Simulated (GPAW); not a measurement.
# Where the electrons go in CaSe

CaSe (space group Fm3̄m, No. 225), with a = 5.969 Å. Plotted is the PBE density from GPAW (a 450 eV cutoff and 6 × 6 × 6 k-points) minus the superposed densities of free spherical atoms, in a plane that holds the shortest Se–Ca distance. The geometry is the one relaxed with PBE. Green marks more electrons than in the free atoms, pink fewer; grey discs hide the 0.65 Å about each nucleus in or near the plane.

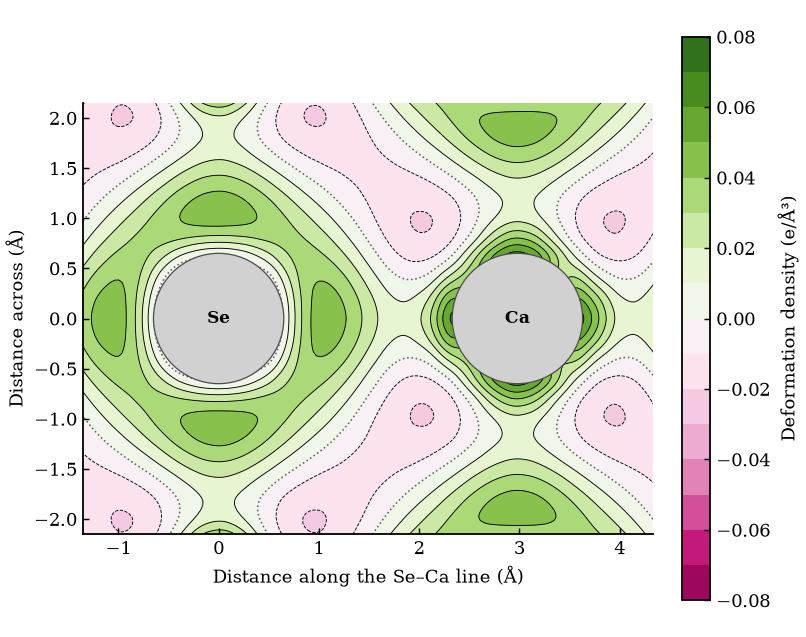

Se and Ca are 2.98 Å apart. Halfway between them the deformation density is 0.026 e/Å³. Summed over the region nearest to each atom, the charges are Se −0.26 e and Ca +0.26 e (positive: electrons lost). Charges counted in this way are much smaller than oxidation numbers.

Unless a measurement is named, the values are calculated.

Measured cost: 4.7 s on 4 MPI ranks of Intel Xeon Platinum 8488C (Sapphire Rapids), shared host (GPAW, SCF and density, PBE, CaSe, 2 atoms, k-mesh 6×6×6, cutoff 450 eV).
